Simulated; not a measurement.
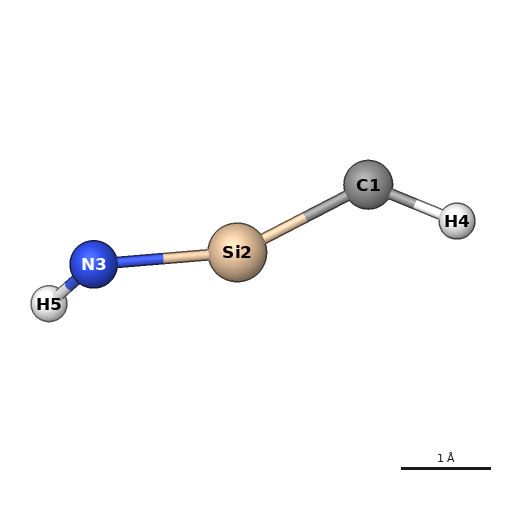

The view is orthographic, and the bar gives the scale. The species has charge −1 and is a spin singlet. Computed geometry: PBE0-D4/def2-TZVPD optimisation. No frequency run is at hand to confirm it as a minimum.

Write Cartesian coordinates in Å in the frame of the picture: x to the right, y up, z towards the viewer, origin at the mean of the atomic positions.

```xyz
5
CH2NSi
C    1.43   0.68  -0.02
Si  -0.04  -0.08   0.08
N   -1.66  -0.21   0.29
H    2.43   0.27   0.11
H   -2.16  -0.66  -0.47
```

Time and hardware: the PBE0-D4/def2-TZVPD run behind this (5 atoms in its input) took 27 s of wall time on 2 threads of Arm Neoverse V1. The host was shared with other jobs. The program was a development build.
